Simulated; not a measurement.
# Band structure of antimonene bilayer

Antimonene bilayer, a = 3.996 Å in the plane. The plot shows bands calculated with the PBEsol functional (a plane-wave cutoff of 420 eV and 12 × 12 × 1 k-points). Zero is the top of the valence band.

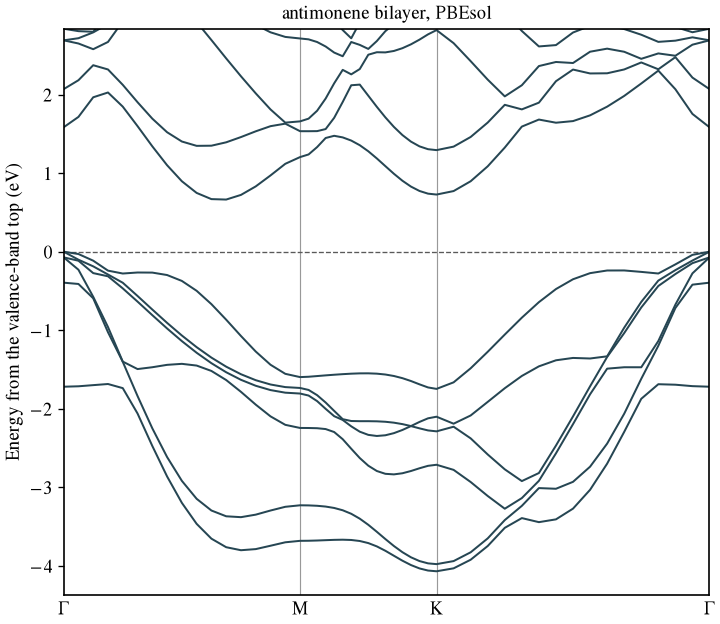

On the lines shown, the highest filled state is at Γ, the lowest empty one between M and Γ (about 31 % of the way from M). The gap between them is 0.66 eV and indirect; the smallest vertical gap is 1.25 eV, between M and Γ (about 44 % of the way from M). The top valence bands (6 of them) reach down to −4.1 eV. Spin–orbit coupling is left out.

Cost of the run (SCF, bands and DOS, PBEsol-D3(BJ), Sb, 4 atoms, k-mesh 12×12×1, cutoff 420 eV): 11 s of wall time on 4 threads of Intel Xeon 6975P-C (Granite Rapids), shared host.
